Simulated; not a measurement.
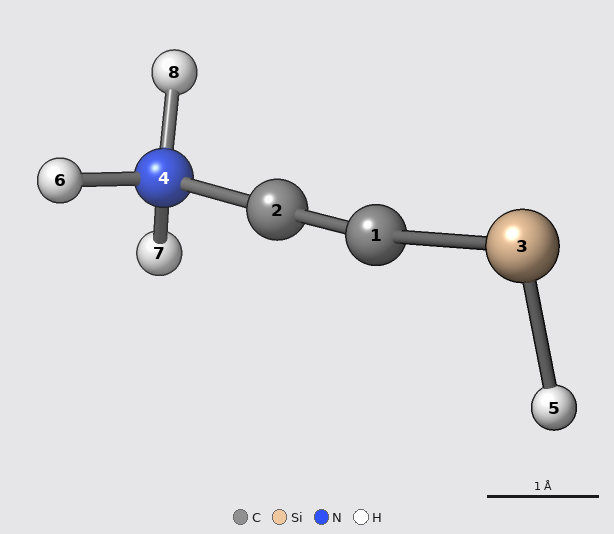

Orthographic view with a scale bar. State: charge +1, singlet. The geometry was computed by an optimisation with PBE-D4/def2-SVP. No frequency run is at hand to confirm it as a minimum.

Give an XYZ file in the frame of the picture: x to the right, y up, z towards the viewer, origin at the mean of the atomic positions.

```xyz
8
C2H4NSi
C    0.82  -0.11   0.77
C   -0.08   0.12  -0.05
Si   2.14  -0.21   2.13
N   -1.11   0.41  -0.96
H    2.43  -1.67   1.74
H   -2.04   0.38  -0.50
H   -1.15  -0.27  -1.76
H   -1.01   1.36  -1.38
```

Time and hardware: the calculation behind this (8 atoms in its input) took 16 s of wall time on 2 threads of Intel Xeon Platinum 8259CL. The host was shared with other jobs. The program was a development build.
